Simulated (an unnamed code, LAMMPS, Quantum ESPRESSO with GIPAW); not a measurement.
# NMR parameters of a model of silicate glass, Si11Ca4O26

Wanted: shifts and quadrupolar couplings for each kind of site, and the spectra that follow. The system is a silicate glass of 41 atoms, Si11Ca4O26. Measured values for like units in real glasses exist for 29Si in Q3, 29Si in Q2 and 29Si in Q4; they stand at the end.

### 1. Making the glass

A glass has no crystal structure to start from, so one is made by melting and cooling. A pair potential does this.

11 SiO2 and 4 CaO are placed at random in a cube, melted at 4000 K and cooled at 20 K/ps under a pair potential with partial charges, then annealed from 600 K and put through a short minimisation. The parameters are a working set for making starting structures, not a validated force field for this composition.

glass.data

```
glass

41 atoms
3 atom types

0 8.4296 xlo xhi
0 8.4296 ylo yhi
0 8.4296 zlo zhi

Masses

1 28.085 # Si
2 40.078 # Ca
3 15.999 # O

Atoms # charge

1 1 2.4000 0.2922 1.7443 7.7379
2 1 2.4000 0.2130 6.0465 7.1027
3 1 2.4000 4.5729 1.8246 5.0200
4 1 2.4000 5.5365 8.2348 4.8351
5 1 2.4000 6.4919 6.9605 3.4422
6 1 2.4000 3.7444 2.3542 6.6775
7 1 2.4000 0.0570 1.5530 2.8169
8 1 2.4000 1.7497 3.2814 6.6383
9 1 2.4000 4.0064 0.1890 3.1854
10 1 2.4000 7.5822 3.8263 7.8541
11 1 2.4000 5.8578 0.8582 6.3711
12 2 1.2000 4.7580 4.9204 1.2907
13 2 1.2000 2.0293 0.3553 3.6631
14 2 1.2000 0.7077 1.0345 0.9148
15 2 1.2000 2.2684 1.3356 5.6275
16 3 -1.2000 2.0177 3.4830 3.4945
17 3 -1.2000 5.2918 3.4990 2.7983
18 3 -1.2000 3.0313 5.3311 5.0014
19 3 -1.2000 7.1363 2.3791 4.8290
20 3 -1.2000 4.7271 2.9109 0.3325
21 3 -1.2000 7.1820 0.9575 8.2542
22 3 -1.2000 7.6800 6.4747 1.3731
23 3 -1.2000 6.0009 5.5538 4.7455
24 3 -1.2000 0.8720 5.2408 5.3441
[... 14 lines left out ...]
39 3 -1.2000 7.2325 0.6180 4.2054
40 3 -1.2000 3.7754 2.9001 3.5644
41 3 -1.2000 6.1482 7.1753 6.3033
```

in.glass

```
units metal
atom_style charge
boundary p p p
read_data glass.data
pair_style hybrid/overlay coul/dsf 0.25 8.0 pedone 5.5
pair_coeff * * coul/dsf
pair_coeff 1 1 pedone 0 1 1 20 # Si-Si
pair_coeff 1 2 pedone 0 1 1 20 # Si-Ca
pair_coeff 1 3 pedone 0.340554 2.0067 2.1 1 # Si-O
pair_coeff 2 2 pedone 0 1 1 20 # Ca-Ca
pair_coeff 2 3 pedone 0.030211 2.241334 2.923245 5 # Ca-O
pair_coeff 3 3 pedone 0.042395 1.379316 3.618701 22 # O-O
neigh_modify every 1 delay 0 check yes one 4000
minimize 1e-6 1e-6 300 3000
reset_timestep 0
timestep 0.001
velocity all create 4000 4021 mom yes rot yes
thermo_style custom step temp pe press vol density
thermo 5000
fix 1 all nvt temp 4000 4000 0.1
run 20000
unfix 1
timestep 0.002
thermo 7708
dump 1 all custom 18500 quench.dump id type xs ys zs
dump_modify 1 sort id
fix 2 all nvt temp 4000 300 0.1
run 92500
unfix 2
undump 1
thermo 2500
fix 3 all npt temp 600 300 0.1 iso 1.0 1.0 1.0
run 15000
unfix 3
fix 4 all box/relax iso 0.0
minimize 1e-10 1e-8 2000 20000
write_dump all custom final.dump id type xs ys zs modify sort id
```

Launch:

```console
$ lmp -in in.glass -log none -nocite
```

Numbers of over 12 decimals in the logs are rounded to 6 here.

What it wrote:

```text
LAMMPS
  orthogonal box = (0 0 0) to (8.4296 8.4296 8.4296)
  41 atoms
   Step          Temp          E_pair         E_mol          TotEng         Press
         0   0             -200.16886      0             -200.16886      344493.62
        88   0             -638.98658      0             -638.98658      1886.5925
88 steps with 41 atoms
Minimization stats:
  Stopping criterion = linesearch alpha is zero
  Energy initial, next-to-last, final =
     -200.168864335528  -638.986581718543  -638.986581718543
   Step          Temp          PotEng         Press          Volume        Density
         0   4000          -638.98658      38765.905      598.99183      2.45403
      5000   5054.9526     -617.06657     -5958.0006      598.99183      2.45403
     10000   3459.3865     -617.59726      23420.539      598.99183      2.45403
     15000   4897.7744     -616.3666       24248.502      598.99183      2.45403
     20000   4021.7528     -615.63273      52974.047      598.99183      2.45403
20000 steps with 41 atoms
   Step          Temp          PotEng         Press          Volume        Density
     20000   4021.7528     -615.63273      52974.047      598.99183      2.45403
     23124   3613.0808     -621.24123      41019.292      598.99183      2.45403
     30832   3897.7892     -617.119       -3195.7178      598.99183      2.45403
     38540   3188.5888     -620.82451      51869.497      598.99183      2.45403
     46248   3066.7822     -624.62964      10129          598.99183      2.45403
     53956   2467.5022     -629.18289     -27440.87       598.99183      2.45403
     61664   1997.8798     -632.64875      18358.121      598.99183      2.45403
     69372   2752.4076     -631.12894      50770.355      598.99183      2.45403
     77080   1757.6353     -634.6493      -26976.732      598.99183      2.45403
     84788   1504.1043     -635.6172      -8804.3585      598.99183      2.45403
     92496   1230.472      -637.91199      12270.929      598.99183      2.45403
    100204   1033.9144     -638.4449      -18045.365      598.99183      2.45403
    107912   514.81837     -641.2723      -25487.75       598.99183      2.45403
    112500   339.74653     -641.78993     -42828.462      598.99183      2.45403
92500 steps with 41 atoms
   Step          Temp          PotEng         Press          Volume        Density
    112500   339.74653     -641.78993     -42828.462      598.99183      2.45403
    115000   557.25966     -641.29346      3875.4227      556.34756      2.6421324
    117500   538.6501      -641.8493      -4306.0298      553.77319      2.6544151
    120000   435.03609     -641.82948      21618.514      555.81452      2.6446663
    122500   435.93186     -642.36972      4235.4185      555.46853      2.6463136
    125000   412.25247     -642.21462     -23789.993      563.00128      2.6109069
    127500   341.35165     -642.9972      -3730.9413      560.42879      2.6228915
15000 steps with 41 atoms
WARNING: Energy due to 1 extra global DOFs will be included in minimizer energies
   Step          Temp          PotEng         Press          Volume        Density
    127500   341.35165     -642.9972      -3730.9413      560.42879      2.6228915
    127656   341.35165     -644.02587      3699.1999      554.04175      2.6531284
156 steps with 41 atoms
Minimization stats:
  Stopping criterion = linesearch alpha is zero
  Energy initial, next-to-last, final =
      -642.99720300917  -644.025867324063  -644.025867324063
```

### 2. DFT relaxation

Shieldings move by ppm for hundredths of an ångström, so the atoms must first be relaxed by DFT. Cell and atoms are free.

This step: DFT, PBE, plane waves, PAW, scalar-relativistic, relaxation; PAW set soft_1 (unnamed code).

input.yaml

```yaml
crystal:
  lattice:
    - [8.2132333855, 0.0, 0.0]
    - [0.0, 8.2132333855, 0.0]
    - [0.0, 0.0, 8.2132333855]
  atoms:
    - { symbol: Si, position: [0.198077, 0.598813, 0.841425] }
    - { symbol: Si, position: [0.944265, 0.35882, 0.932333] }
    - { symbol: Si, position: [0.653407, 0.562673, 0.016943] }
    - { symbol: Si, position: [0.111185, 0.701135, 0.478986] }
    - { symbol: Si, position: [0.623729, 0.120698, 0.342456] }
    - { symbol: Si, position: [0.834161, 0.81109, 0.259208] }
    - { symbol: Si, position: [0.411881, 0.605188, 0.278675] }
    - { symbol: Si, position: [0.082953, 0.095678, 0.176608] }
    - { symbol: Si, position: [0.621318, 0.851954, 0.786738] }
    - { symbol: Si, position: [0.351378, 0.98023, 0.567988] }
    - { symbol: Si, position: [0.360177, 0.890808, 0.045005] }
    - { symbol: Ca, position: [0.432775, 0.237054, 0.9402] }
    - { symbol: Ca, position: [0.258403, 0.342672, 0.541844] }
    - { symbol: Ca, position: [0.962218, 0.09126, 0.596842] }
    - { symbol: Ca, position: [0.756577, 0.479203, 0.573001] }
    - { symbol: O, position: [0.649335, 0.665894, 0.846259] }
    - { symbol: O, position: [0.112849, 0.631904, 0.660961] }
    - { symbol: O, position: [0.453111, 0.092667, 0.445329] }
    - { symbol: O, position: [0.522513, 0.930071, 0.943872] }
    - { symbol: O, position: [0.329386, 0.464413, 0.799293] }
    - { symbol: O, position: [0.256214, 0.046092, 0.091136] }
    - { symbol: O, position: [0.954845, 0.326707, 0.743591] }
    - { symbol: O, position: [0.581843, 0.186833, 0.173075] }
    - { symbol: O, position: [0.744012, 0.224598, 0.449365] }
    - { symbol: O, position: [0.708604, 0.939092, 0.327062] }
    - { symbol: O, position: [0.225627, 0.58372, 0.363796] }
    - { symbol: O, position: [0.001973, 0.219141, 0.050512] }
    - { symbol: O, position: [0.282931, 0.102258, 0.700874] }
    - { symbol: O, position: [0.103458, 0.171394, 0.351311] }
    - { symbol: O, position: [0.481822, 0.857512, 0.647512] }
    - { symbol: O, position: [0.979655, 0.923334, 0.183906] }
    - { symbol: O, position: [0.749037, 0.681657, 0.143405] }
    - { symbol: O, position: [0.776821, 0.942631, 0.741104] }
    - { symbol: O, position: [0.526581, 0.549881, 0.416078] }
    - { symbol: O, position: [0.760586, 0.412979, 0.969788] }
    - { symbol: O, position: [0.396217, 0.789213, 0.208249] }
    - { symbol: O, position: [0.262508, 0.764131, 0.924479] }
    - { symbol: O, position: [0.479803, 0.524776, 0.105476] }
    - { symbol: O, position: [0.929593, 0.71601, 0.410285] }
    - { symbol: O, position: [0.06359, 0.517922, 0.959695] }
    - { symbol: O, position: [0.200462, 0.873393, 0.498624] }
  symmetry: { detect: false }
kpoints:
  mp_grid: { grid: [2, 2, 2] }
scf:
  occupations: { method: fermi_dirac, width: 0.05 }
hamiltonian:
  xc: pbe
  pseudopotentials: { kind: paw, paw: { folder: soft_1 } }
output:
  forces: true
  stress: true
relax:
  f_tol: 0.04
  max_steps: 160
  escape_saddle: false
  cell: { stress_tol: 0.4, fix: [] }
```

Launch:

```console
$ dft run input.yaml --threads 4 --pin off --max-ram 14336MiB --backend cpu --events-out ev --progress --plain --runs-dir out
```

What it wrote:

```text
Engine: dft, aarch64-unknown-linux-gnu
Pseudopotentials: kind: paw
Pseudopotential: Si, paw, valence charge 4, recommended cutoff 420 eV (normal), soft_1/Si.paw
Pseudopotential: Ca, paw, valence charge 10, recommended cutoff 420 eV (normal), soft_1/Ca.paw
Pseudopotential: O, paw, valence charge 6, recommended cutoff 420 eV (normal), soft_1/O.paw
Functional definition: PBE
  parameter kappa = 0.804
  parameter beta = 0.066725
  exchange = pbe_x(kappa = kappa, mu = beta*pi^2/3)
  correlation = pbe_c(beta = beta)
Crystal: 41 atoms, lattice volume = 554.042 Å³
Basis set: ecut = 420 eV, 10827 PW (Γ), exchange–correlation on 120×120×120 points (8 copies of the dense FFT grid, shifted against one another)
Bands: 161, of which v1, the nominal top of the filled ones, is band 120 counted from 1 (119 counted from 0)
Symmetry: 1 space group operations
k-points: 8
Non-local potential: Si, projectors of the file, l = 0: 2, l = 1: 2, l = 2: 1
Non-local potential: Ca, projectors of the file, l = 0: 3, l = 1: 2, l = 2: 2
Non-local potential: O, projectors of the file, l = 0: 2, l = 1: 2, l = 2: 1
PAW form: soft (Blöchl's): semilocal exchange-correlation on the pseudo side does not see the compensation charge
PAW one-centre angular grid: Si, 110 points (default); XC on 64 Gauss nodes
PAW one-centre angular grid: Ca, 110 points (default); XC on 64 Gauss nodes
PAW one-centre angular grid: O, 110 points (default); XC on 64 Gauss nodes
Initial density: superposition of atomic densities (chi_scale 0.1, normalization cell, long waves kept (reshape's long-wave potential 0.88 eV rms))
Initial wavefunctions: pseudopotential atomic-orbital guess
Functional: x = pbe(κ = 0.804, μ = 0.219515), c = pbe(β = 0.066725)
SCF iter   1: F=—  HF=-29089.373939 eV  |F-HF|=—  |Δ(HF+E_count)|=         —  Δρ=1.03e-1  dr2=8.15e1  ethr=3.10e-3  ⟨swp⟩=8.0  Hψ=6668  notcnv=0  defer=161
preconditioner: auto → Resta (q_TF=auto, 2.373 Å⁻¹)  ε∞=4.2  [insulator: Δε(μ)=0.697 eV  Ē_g=12.744 eV  σ=0.050 eV  W_gap=1.00  n_scr=122 (ndim 8)  ℏωp=22.8 eV  f_vac=0.031  D(μ)=0.07/eV (n_scr^D=0)  ε∞_Penn≈4.2]
SCF iter   2: F=—  HF=-29067.201470 eV  |F-HF|=—  |Δ(HF+E_count)|=    2.22e1  Δρ=4.21e-2  dr2=1.79e1  ethr=3.10e-3  ⟨swp⟩=3.4  Hψ=2590  notcnv=0  defer=256
SCF iter   3: F=—  HF=-29062.463565 eV  |F-HF|=—  |Δ(HF+E_count)|=    4.74e0  Δρ=1.73e-2  dr2=3.39e0  ethr=3.10e-3  ⟨swp⟩=4.4  Hψ=3288  notcnv=0  defer=257
SCF iter   4: F=—  HF=-29061.655476 eV  |F-HF|=—  |Δ(HF+E_count)|=   8.08e-1  Δρ=7.49e-3  dr2=3.19e-1  ethr=1.41e-3  ⟨swp⟩=4.5  Hψ=2628  notcnv=0  defer=263
SCF iter   5: F=—  HF=-29061.667690 eV  |F-HF|=—  |Δ(HF+E_count)|=   1.22e-2  Δρ=4.07e-3  dr2=8.72e-2  ethr=1.33e-4  ⟨swp⟩=4.0  Hψ=2046  notcnv=0  defer=263
SCF iter   6: F=—  HF=-29061.667238 eV  |F-HF|=—  |Δ(HF+E_count)|=   4.51e-4  Δρ=1.21e-3  dr2=9.14e-3  ethr=3.63e-5  ⟨swp⟩=2.1  Hψ=1821  notcnv=0  defer=263
SCF iter   7: F=—  HF=-29061.674605 eV  |F-HF|=—  |Δ(HF+E_count)|=   7.37e-3  Δρ=3.44e-4  dr2=7.78e-4  ethr=3.81e-6  ⟨swp⟩=2.0  Hψ=2049  notcnv=0  defer=263
SCF iter   8: F=—  HF=-29061.675355 eV  |F-HF|=—  |Δ(HF+E_count)|=   7.50e-4  Δρ=2.97e-4  dr2=3.89e-4  ethr=3.24e-7  ⟨swp⟩=2.0  Hψ=1824  notcnv=0  defer=263
SCF iter   9: F=—  HF=-29061.675382 eV  |F-HF|=—  |Δ(HF+E_count)|=   2.69e-5  Δρ=5.07e-5  dr2=1.79e-5  ethr=1.62e-7  ⟨swp⟩=2.0  Hψ=1713  notcnv=0  defer=263
SCF iter  10: F=—  HF=-29061.675038 eV  |F-HF|=—  |Δ(HF+E_count)|=   3.43e-4  Δρ=3.53e-5  dr2=5.50e-6  ethr=7.47e-9  ⟨swp⟩=2.0  Hψ=1981  notcnv=0  defer=263
SCF iter  11: F=—  HF=-29061.675039 eV  |F-HF|=—  |Δ(HF+E_count)|=   3.05e-7  Δρ=1.08e-5  dr2=6.46e-7  ethr=2.29e-9  ⟨swp⟩=2.0  Hψ=1891  notcnv=0  defer=263
SCF iter  12: F=-29061.675039 eV  HF=-29061.675039 eV  |F-HF|=4.37e-8  |Δ(HF+E_count)|=   5.04e-7  Δρ=3.67e-6  dr2=7.87e-8  ethr=4.17e-11  ⟨swp⟩=3.0  Hψ=4871  notcnv=0
[...]
E sigma→0 (E₀):  -29064.641670 eV
Fermi energy:    6.259681 eV
--- Per-component energies (eV) ---
  E_band       = -1294.663845
  E_kinetic    = 5959.605944
  E_local      = -15640.488513  (includes V_loc(G=0)·N_el)
  E_nonlocal   = 1958.555231
  E_hartree    = 5725.094611
  E_xc         = -3015.680316
  E_vxc        = -3564.447917  (∫ρ·V_xc dr)
  E_paw        = -13339.064422  (= ΣΔE_a)
  E_vpaw       = -1458.099327  (= ΣTr[D̂ρ^β])
  E_aug_tail   = 0.021081  (compensation charges beyond the density's cutoff)
  E_ewald      = -10712.685286
  E_smearing   = -0.000000  (= −TS)
  E_closure    = -0.000000  (closes the sum)
  Σ components = -29064.641670   (vs F -29064.641670, Δ=0.00e0)
--- Forces (eV/Å), atoms counted from 1 ---
  atom   1  Si     0.00338569    -0.00755530     0.00766423
  atom   2  Si    -0.00552302    -0.01007479    -0.00722096
  atom   3  Si    -0.00103899     0.00550131    -0.00239200
  atom   4  Si    -0.00058130    -0.00681625     0.01531237
  atom   5  Si     0.01930833     0.02975053     0.01513598
  atom   6  Si    -0.01473823    -0.00367418     0.00771313
  atom   7  Si     0.01952109    -0.01362603    -0.00184917
  atom   8  Si    -0.00390165     0.01054972    -0.00735846
  atom   9  Si     0.00661573    -0.00324268    -0.00168245
  atom  10  Si     0.01292183     0.01301854    -0.00439298
  atom  11  Si     0.01490581     0.00155400    -0.00888864
  atom  12  Ca     0.00519715     0.00190732    -0.00174860
  atom  13  Ca     0.00496960     0.00457868    -0.00302507
  atom  14  Ca    -0.01354717    -0.01162157    -0.00420338
[...]
atom  37  O     -0.00227941     0.00299842    -0.00217120
  atom  38  O      0.00071276     0.00502430    -0.00131422
  atom  39  O      0.00083580     0.00660092    -0.00352407
  atom  40  O     -0.00935700     0.00203353    -0.00003240
  atom  41  O     -0.00728565    -0.01432001     0.00056782
  max |Σ_I F_I| component: 2.17e-5 eV/Å
--- Stress (GPa, compression-positive) ---
        0.047002       0.117124      -0.014151
        0.117130       0.301430      -0.146211
       -0.014158      -0.146213      -0.022966
  P = ⅓ Tr σ = 0.1085 GPa (1.085 kbar)
--- Relaxed structure (14 steps of the walk, 13 accepted, 1 SCFs on fresh bases) ---
  F+E_penalty+E_count = -29064.64167020 eV   max|allowed force component| = 2.975e-2 eV/Å   (the final SCF, on the basis selected at the relaxed cell)
  cell:  # Å, volume = 555.1555 Å³
    - [8.209937, 0.153544, 0.000231138]
    - [0.153544, 8.479699, -0.214391]
    - [0.000231138, -0.214391, 7.982456]
  atoms:
    - { symbol: Si, position: [0.204675, 0.581619, 0.837063] }
    - { symbol: Si, position: [0.956163, 0.358331, 0.911206] }
    - { symbol: Si, position: [0.665567, 0.576307, 0.00761879] }
    - { symbol: Si, position: [0.131168, 0.702225, 0.476583] }
    - { symbol: Si, position: [0.607535, 0.125242, 0.357663] }
    - { symbol: Si, position: [0.847747, 0.826366, 0.256094] }
    - { symbol: Si, position: [0.439872, 0.620135, 0.284958] }
    - { symbol: Si, position: [0.069479, 0.097901, 0.172118] }
    - { symbol: Si, position: [0.618510, 0.851596, 0.788910] }
    - { symbol: Si, position: [0.350626, 0.983220, 0.580313] }
    - { symbol: Si, position: [0.350683, 0.876727, 0.048653] }
    - { symbol: Ca, position: [0.438505, 0.230771, 0.955576] }
    - { symbol: Ca, position: [0.233876, 0.320202, 0.548380] }
    - { symbol: Ca, position: [0.915421, 0.075688, 0.586881] }
    - { symbol: Ca, position: [0.743268, 0.474203, 0.585607] }
    - { symbol: O, position: [0.641929, 0.658532, 0.825931] }
    - { symbol: O, position: [0.109004, 0.617216, 0.654099] }
    - { symbol: O, position: [0.421836, 0.085647, 0.429406] }
    - { symbol: O, position: [0.514710, 0.932158, 0.953333] }
    - { symbol: O, position: [0.341056, 0.446125, 0.789946] }
    - { symbol: O, position: [0.252871, 0.045778, 0.091134] }
    - { symbol: O, position: [0.971497, 0.316946, 0.711786] }
    - { symbol: O, position: [0.583571, 0.197591, 0.180968] }
    - { symbol: O, position: [0.693763, 0.228814, 0.508115] }
    - { symbol: O, position: [0.724619, 0.952360, 0.356813] }
    - { symbol: O, position: [0.252827, 0.578298, 0.360546] }
    - { symbol: O, position: [-0.00111796, 0.215191, 0.030833] }
    - { symbol: O, position: [0.287160, 0.113212, 0.720342] }
    - { symbol: O, position: [0.070078, 0.179334, 0.357525] }
[...]
- { symbol: O, position: [0.255150, 0.751815, 0.925035] }
    - { symbol: O, position: [0.494474, 0.528960, 0.098711] }
    - { symbol: O, position: [0.947386, 0.717920, 0.395591] }
    - { symbol: O, position: [0.065106, 0.513514, 0.961256] }
    - { symbol: O, position: [0.190772, 0.881836, 0.509551] }
[key lines of the parts left out:]
SCF converged after 5 iterations
Free energy (F): -29064.641670 eV
```

Elapsed: 3.6 min, on 4 threads of Arm Neoverse V1, shared host; peak memory 2.1 GiB; 14 min of CPU time.

The steps of the relaxation:

```tsv
step	energy less that of the first step (eV)	largest force component (eV/Å)	pressure (GPa)	volume (Å³)
1	0.0000	3.0833	5.80	554.04
2	-1.7346	2.1723	3.89	551.20
3	-2.4362	1.0825	0.29	559.45
4	-2.6382	1.4121	0.95	546.30
5	-2.7983	0.1466	-0.20	554.13
6	-2.8055	0.2954	0.32	551.99
7	-2.8568	0.1586	0.16	552.22
8	-2.8913	0.1353	-0.14	553.81
9	-2.8631	0.3757	-0.21	553.93
10	-2.9132	0.1027	-0.10	554.38
11	-2.9192	0.1133	-0.02	554.58
12	-2.9191	0.0844	-0.05	556.38
13	-2.9249	0.0776	0.05	555.25
14	-2.9266	0.0301	0.00	555.16
15*	-2.9666	0.0298	0.11	555.16
```

Relaxation steps marked * repeat the geometry before them on a plane-wave basis chosen anew for their cell, so energy and pressure can jump there. Relaxation step 9 was tried and not accepted.

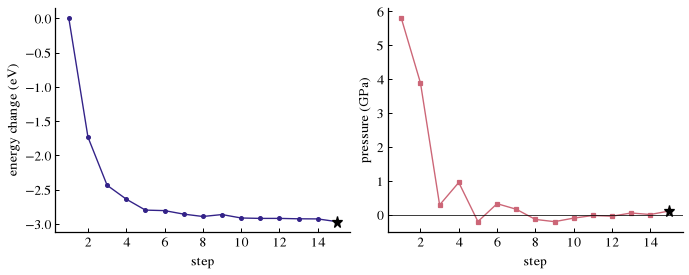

Energy and pressure along the relaxation. Stars mark steps on a basis chosen anew.

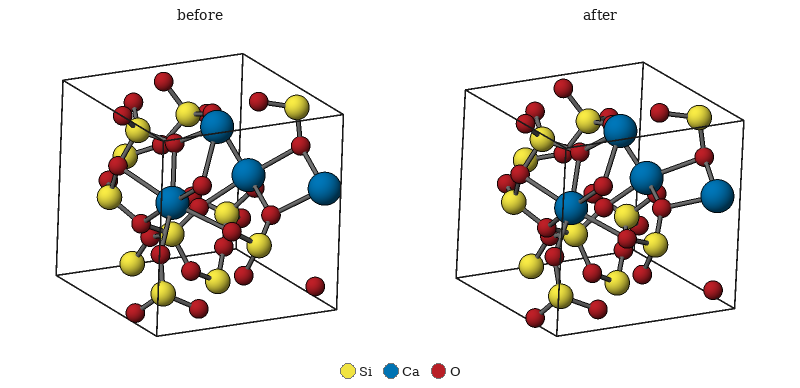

Before and after, at one scale. Bonds to atoms that aren't drawn are left out.

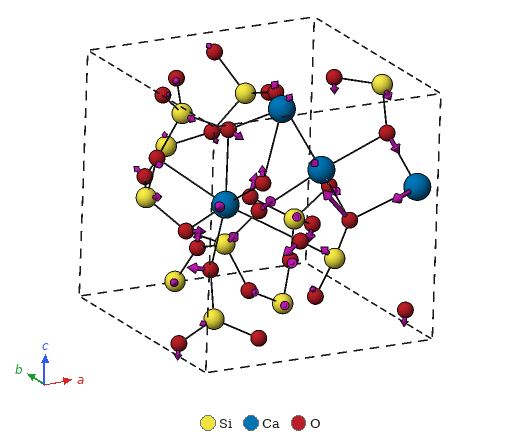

Displacements in the relaxation, exaggerated, measured against the changing cell; the longest in the cell stands for 0.62 Å. Bonds to atoms that aren't drawn are left out. Some periodic images of atoms are drawn too.

```tsv
cell as run	before	after	change
a (Å)	8.213	8.211	-0.0 %
b (Å)	8.213	8.484	+3.3 %
c (Å)	8.213	7.985	-2.8 %
α (°)	90.00	92.99	+3.3 %
β (°)	90.00	90.03	+0.0 %
γ (°)	90.00	87.89	-2.3 %
volume (Å³/atom)	13.51	13.54	+0.2 %
```

The atoms that moved most (Å, as changes of fractional coordinates times the final cell):

```tsv
atom	dx	dy	dz	length
O24	-0.412	0.015	0.468	0.624
O34	0.377	0.278	0.026	0.469
Ca14	-0.387	-0.137	-0.076	0.417
O22	0.135	-0.073	-0.252	0.295
O18	-0.258	-0.061	-0.126	0.293
O25	0.134	0.109	0.235	0.291
Ca13	-0.205	-0.196	0.057	0.289
O29	-0.273	0.061	0.048	0.284
```

(Continued in part 2 of 3.)

[Banner, clock, file and message-heading lines were taken out of the pw.x and gipaw.x logs.]

[Logs are printed without paths, hosts, clocks, repeated set-up lines and the standing remarks that a program may print on its own settings, such as how far it seeks lower states.]

[Hosts, paths, dates, database ids (printed as entryN), source tags and the programs' standing remarks are cut or masked in the printed files.]

[Where a shifted k mesh is named, it is that of the shielding runs; field gradients and relaxations by the unnamed code can have run on the unshifted mesh.]

[This study's Quantum ESPRESSO runs used a patched development version (8.0dev).]
